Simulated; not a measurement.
Input

```
crystal:
  periodic: [false, false, false]
  atoms:
    - { symbol: Si, position_ang: [0.0, 0.0, 0.0] }
    - { symbol: F, position_ang: [0.0, 0.0, 1.94] }
    - { symbol: O, position_ang: [1.5842, 0.0, -0.5594] }
    - { symbol: H, position_ang: [1.9006, -0.9521, -0.6761] }
    - { symbol: H, position_ang: [-0.6877, 1.1914, -0.4862] }
    - { symbol: H, position_ang: [-0.6877, -1.1914, -0.4862] }
    - { symbol: O, position_ang: [1.0384, 1.566, 0.6243] }
    - { symbol: H, position_ang: [1.8153, 1.2522, 1.1883] }
    - { symbol: H, position_ang: [0.6351, 0.9578, 1.6846] }
basis:
  gaussian: { orbitals: "6-31G*" }
hamiltonian:
  xc: lda
relax:
  f_tol: 0.15
  max_steps: 25
  restrain:
    - { distance: [0, 6], at: 2.88, k: 30.0 }
    - { distance: [8, 1], at: 2.12, k: 30.0 }
    - { distance: [0, 1], at: 1.59, k: 30.0 }
    - { distance: [8, 6], at: 1.01, k: 30.0 }
output:
  orbitals: {}
```

Command:

```sh
dft run input.yaml --threads 1 --pin off --max-ram 2048MiB --backend cpu --events-out ev --progress --plain --runs-dir out
```

The fields are those of the run's last geometry, not of the input's.

Not at a stationary point (largest force 0.7 eV/Å).

These are results of an electronic-structure code, RKS LDA/6-31G*, not measurements.

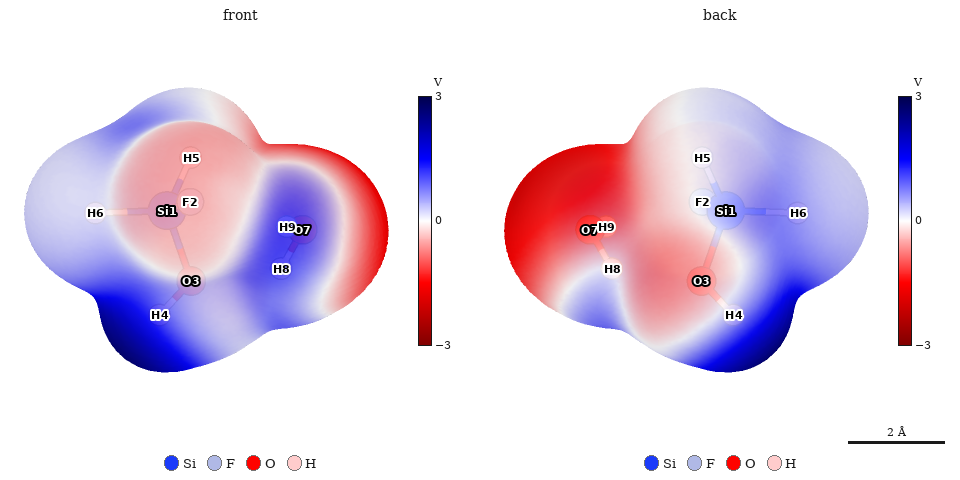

FH$_{3}$OSi···H$_{2}$O. The electrostatic potential painted on the density surface at 0.001 e/bohr³, seen from the front and from behind; the colour scale runs from red (negative) to blue (positive).

Q: Where is the surface potential most negative and most positive?

A: The most negative region (about −1.9 V) lies over O7, the most positive (about +2.6 V) over H4. O7 is a likely acceptor of a hydrogen bond.

The LDA/6-31G* relaxation behind this (9 atoms in its input) took 6 s (wall time) on one thread of AMD EPYC 9R45 (Zen 5), with a peak memory of 0.15 GiB. The host was shared, and the program was a development build.
